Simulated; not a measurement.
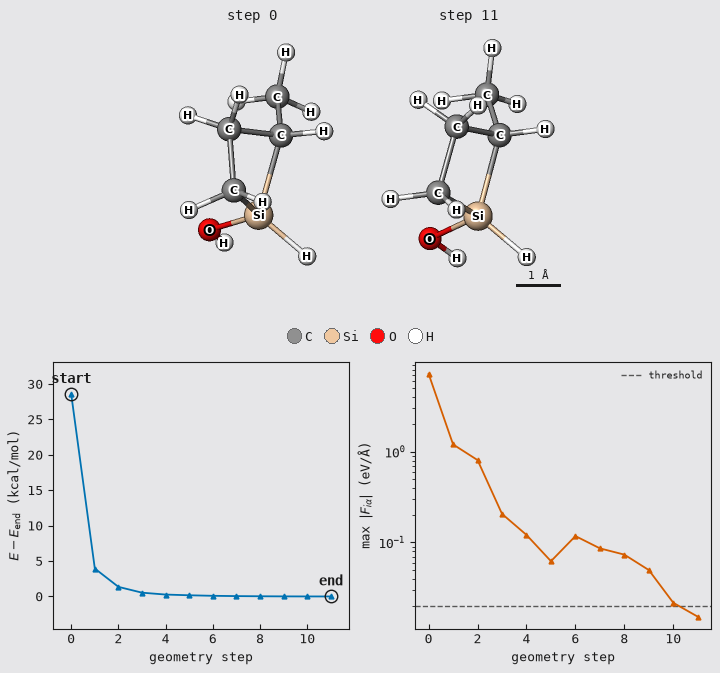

First and last geometry of a relaxation of C4H10OSi, with the history of the run. A ball-and-stick model, seen from a free direction.

The run prepares the start of a later molecular dynamics calculation, from a guessed geometry.

Theory: RKS BLYP/STO-3G.

The input:
```yaml
crystal:
  periodic: [false, false, false]
  atoms:
    - { symbol: C, position_ang: [0.6126, 0.1383, 1.8258] }
    - { symbol: C, position_ang: [0.706, 0.221, 0.3076] }
    - { symbol: C, position_ang: [0.5316, -1.1454, -0.459] }
    - { symbol: C, position_ang: [0.0061, -0.5349, -1.7448] }
    - { symbol: Si, position_ang: [-0.7976, 0.8208, -0.7002] }
    - { symbol: O, position_ang: [-2.2723, 0.5427, 0.0008] }
    - { symbol: H, position_ang: [1.4587, -0.3086, 2.2685] }
    - { symbol: H, position_ang: [-0.2895, -0.3496, 2.1268] }
    - { symbol: H, position_ang: [0.5138, 1.2111, 2.2748] }
    - { symbol: H, position_ang: [1.6109, 0.7763, 0.0286] }
    - { symbol: H, position_ang: [-0.0984, -1.8747, 0.0828] }
    - { symbol: H, position_ang: [1.5368, -1.6552, -0.5992] }
    - { symbol: H, position_ang: [0.6179, -0.1543, -2.4813] }
    - { symbol: H, position_ang: [-0.8082, -1.1852, -2.2323] }
    - { symbol: H, position_ang: [-0.6951, 2.1952, -1.197] }
    - { symbol: H, position_ang: [-2.6563, 1.2797, 0.5424] }
basis:
  gaussian: { orbitals: STO-3G }
hamiltonian:
  xc: blyp
relax:
  f_tol: 0.02
  max_steps: 40
```

Command:
```bash
dft run input.yaml --threads 1 --pin off --max-ram 2048MiB --backend cpu --events-out ev --progress --plain --runs-dir out
```

What do the curves and the structures tell?

It converged. The energy falls by 28.6 kcal/mol in 11 geometry steps. Largest force component: 7.2 eV/Å at the start, 0.015 eV/Å at the end. The atom that moves furthest after the best rigid fit is H12 (0.62 Å). By element the largest moves are H 0.62 Å, C 0.31 Å, O 0.24 Å, Si 0.08 Å. Among the contacts that change: C3–C4 1.517 → 1.600 Å, C4–H13 1.030 → 1.107 Å, Si5–O6 1.656 → 1.732 Å, C1–H9 1.167 → 1.110 Å. Bond angles that change, for instance: Si5–O6–H16 116.8° → 102.9°, C3–C4–H13 123.3° → 112.4°, C4–C3–H11 118.9° → 111.1°.

Limits of the set-up: STO-3G is a minimal basis, so the numbers are rough.

The BLYP/STO-3G relaxation behind this (16 atoms in its input) took 50 s of wall time on one thread of Arm Neoverse V1, with a peak memory of 0.13 GiB. The host was shared, and the program was a development build.
